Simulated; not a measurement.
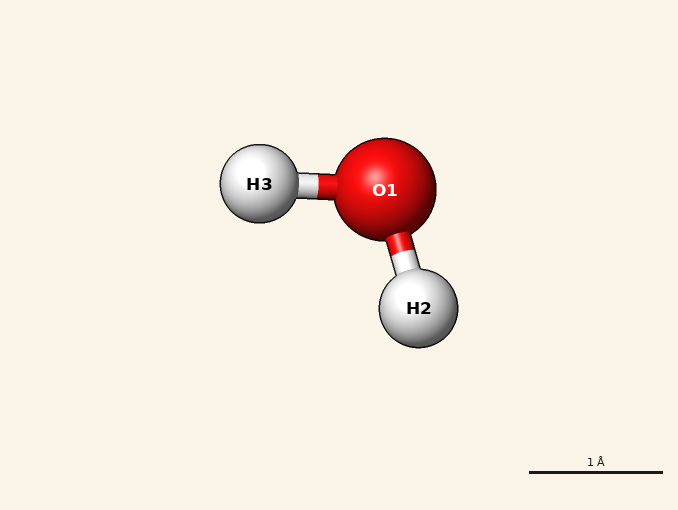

Orthographic view with a scale bar. Computed geometry: PBE0-D4/def2-TZVP optimisation.

Reconstruct the coordinates (Å) as seen: x to the right, y up, z towards the viewer, origin at the mean of the atomic positions.

```xyz
3
H2O
O    0.23   0.28  -0.14
H    0.48  -0.61   0.10
H   -0.71   0.33   0.04
```

Cost: the PBE0-D4/def2-TZVP relaxation behind this (3 atoms in its input) took 0.55 s of wall time on 4 threads of Arm Neoverse V2. The host was shared, and the program was a development build.
